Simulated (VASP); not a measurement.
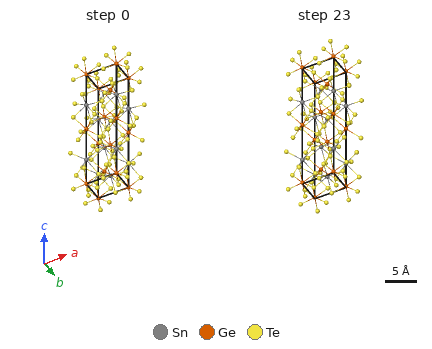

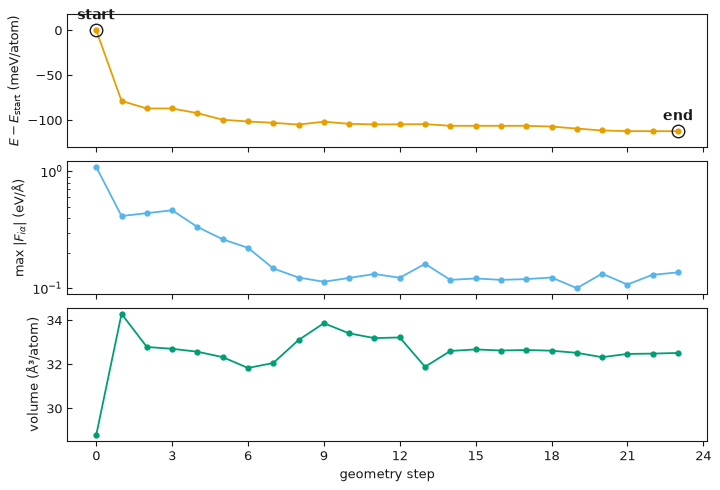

First and last geometry of a relaxation of a crystal of SnGeTe3 (a generated structure, set up in R3c), with the history of the run. The picture is a ball-and-stick view of the conventional cell (3 times the calculation's cell), seen from a free direction. Lengths and directions refer to the drawn axes.

The run lets cell and atoms move.

Method: Kohn-Sham DFT of a periodic cell, PBE, VASP PAW PBE potentials, recommended in VASP 6.6.1.

The input:
```
PREC = Normal
ENCUT = 520
EDIFF = 1E-4
ISMEAR = 0
SIGMA = 0.15
LREAL = Auto
LASPH = True
NELM = 60
ALGO = Fast
ISIF = 3
LWAVE = False
LCHARG = False
GGA = PE
IBRION = 2
NSW = 24
EDIFFG = -0.08
```

Command:
```bash
cat potpaw_PBE.64/Sn_d/POTCAR potpaw_PBE.64/Ge_d/POTCAR potpaw_PBE.64/Te/POTCAR > POTCAR
mpirun -np 1 vasp_std > vasp.out
```

Q: Read the history and describe the run.

A: The relaxation stopped without meeting its thresholds, so the last structure isn't shown to be converged. The energy falls by 112 meV per atom in 23 geometry steps. The largest force component goes from 1.1 to 0.14 eV/Å. Pressure: 6.91 GPa at the start and 0.16 GPa at the end. The largest moves relative to the cell, 0.22 Å, are those of Sn atoms. By element the largest moves are Sn 0.22 Å, Ge 0.21 Å, Te 0.13 Å. The drawn cell changes as follows: a = b 7.190 → 7.447 Å (+3.6 %), c 19.300 → 20.311 Å (+5.2 %); the volume changes by +12.9 %. Some distances before and after: Ge–Te 2.613 → 2.919 Å, Sn–Te 2.877 → 2.970 Å, Sn–Te 3.145 → 3.113 Å, Ge–Te 2.975 → 2.949 Å. Among the angles between lasting bonds that change: Te–Sn–Te 153.5° → 160.8°, Sn–Te–Sn 121.3° → 128.2°, Te–Sn–Te 109.2° → 103.6°. The space group stays R3c (No. 161). The volume changes by over a tenth within one run on a fixed set of plane waves, so the end point should be relaxed again from the new cell. It ran on 1 thread of AMD EPYC 7R43 64-Core Processor (Zen 3) (shared host).

```
step  E − E(0), meV/atom  largest force component, eV/Å  pressure, GPa  volume, Å³/atom
   0                0.00                         1.0892           6.91           28.802
   1              -78.49                         0.4149          -1.96           34.292
   2              -86.92                         0.4394          -0.38           32.790
   3              -86.89                         0.4650           0.00           32.707
   4              -92.11                         0.3346          -0.20           32.575
   5              -99.42                         0.2624           0.31           32.328
   6             -101.36                         0.2218           1.12           31.837
   7             -102.83                         0.1478           0.80           32.064
   8             -104.77                         0.1235           0.18           33.106
   9             -101.61                         0.1138          -0.95           33.868
  10             -103.97                         0.1227          -1.43           33.406
  11             -104.60                         0.1325          -0.19           33.192
  12             -104.53                         0.1231          -0.86           33.221
  13             -104.29                         0.1620           0.98           31.890
  14             -106.17                         0.1180           0.25           32.608
  15             -106.14                         0.1214          -0.18           32.679
  16             -106.17                         0.1181           0.19           32.630
  17             -106.16                         0.1198          -0.08           32.652
  18             -106.98                         0.1237          -0.03           32.620
  19             -109.26                         0.1004           0.07           32.524
  20             -111.38                         0.1334           0.44           32.326
  21             -112.05                         0.1077          -0.02           32.474
  22             -112.10                         0.1306           0.13           32.489
  23             -112.20                         0.1367           0.16           32.518
```

The PBE cell relaxation behind this (10 atoms in its input) lasted 37 min of wall time on one MPI rank of AMD EPYC 7R43 (Zen 3). The machine was shared with other jobs, which can slow a run.
